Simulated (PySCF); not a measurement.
# C3H4Cl2 (charge +1, doublet): what the fields show

The calculation's input:

```
{"job": {"kind": "epr", "basis": "pcH-1"}, "charge": 1, "multiplicity": 2}
C      1.333909     0.261578     0.358680
C      0.102771     0.537452    -0.128892
Cl    -0.263476     2.105978    -0.696925
C     -1.022305    -0.442749    -0.159206
Cl    -0.504247    -2.126767    -0.385423
H      2.121191     0.999510     0.365914
H      1.566151    -0.711382     0.765331
H     -1.567372    -0.409491     0.796826
H     -1.753061    -0.208136    -0.941485
```

Launched as:

```sh
OMP_NUM_THREADS=1 python probes_run.py task.json out
```

Geometry: GFN2-xTB.

Computed with UKS B3LYP, pcH-1 on C Cl H, non-relativistic, mean-field spin-orbit, GIAO (PySCF 2.14.0, density-fitted response routines).

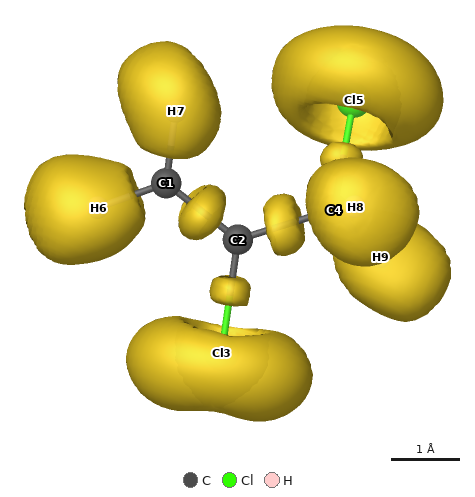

Figure 1. Isosurface of the ELF at 0.8 (yellow), seen across its widest extent. Only the valence region is drawn (cores and ρ < 0.01 e/Å³ removed).

### Identify the bonds, lone pairs and shells in this picture.

At this value the surface marks out two regions between bonded C–C atoms (shared pairs), two regions between bonded C–Cl atoms (shared pairs), four regions around hydrogen nuclei and two rings or bowls of non-bonding electrons around Cl.


C–C (1.35 Å): the ELF peaks at about 0.95 between the atoms: a covalent bond. C–Cl (1.71 Å): the ELF peaks at about 0.90 between the atoms (localised, covalent bonding).

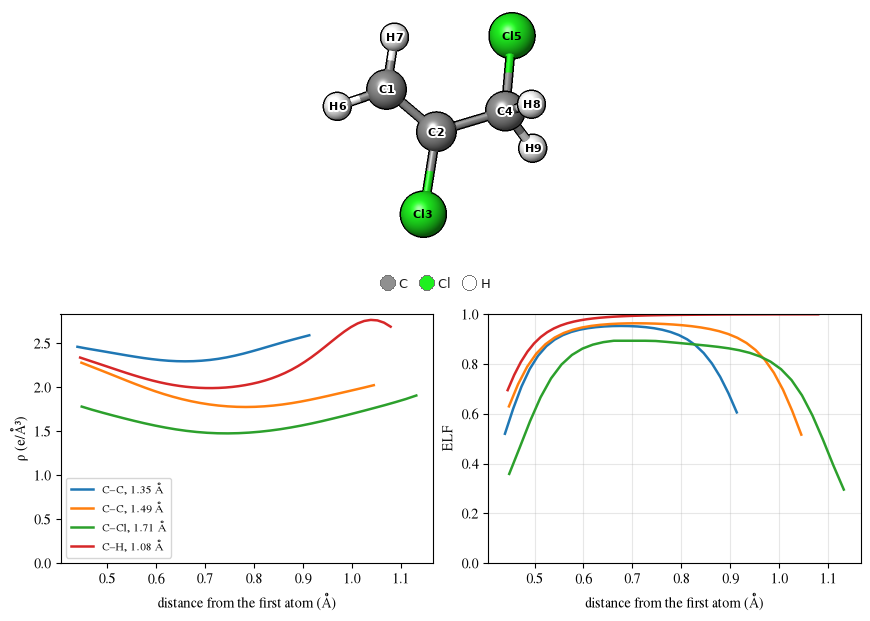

Figure 2. Total electron density and electron localisation function along straight lines between neighbouring atoms. The curves leave out the atomic cores. The structure is drawn too.

### What can be read from the curves?

C–C (1.35 Å): ρ at the midpoint is about 2.3 e/Å³; the ELF peaks at about 0.95 between the atoms: localised, covalent bonding.
C–C (1.49 Å): the density is about 1.8 e/Å³ at the midpoint; the ELF peaks at about 0.95 between the atoms: localised, covalent bonding.
C–Cl (1.71 Å): the density is about 1.5 e/Å³ at the midpoint; the ELF peaks at about 0.90 between the atoms, as expected for a covalent bond.
C–H (1.08 Å): ρ is about 2.2 e/Å³ halfway; the ELF climbs to about 1 towards the hydrogen, as it does in any bond to H: an ordinary covalent bond to hydrogen.

The PySCF run behind this (9 atoms in its input) needed 32 s of wall time on one thread of Intel Xeon Platinum 8259CL, with a peak memory of 0.7 GiB. The host was shared with other jobs.
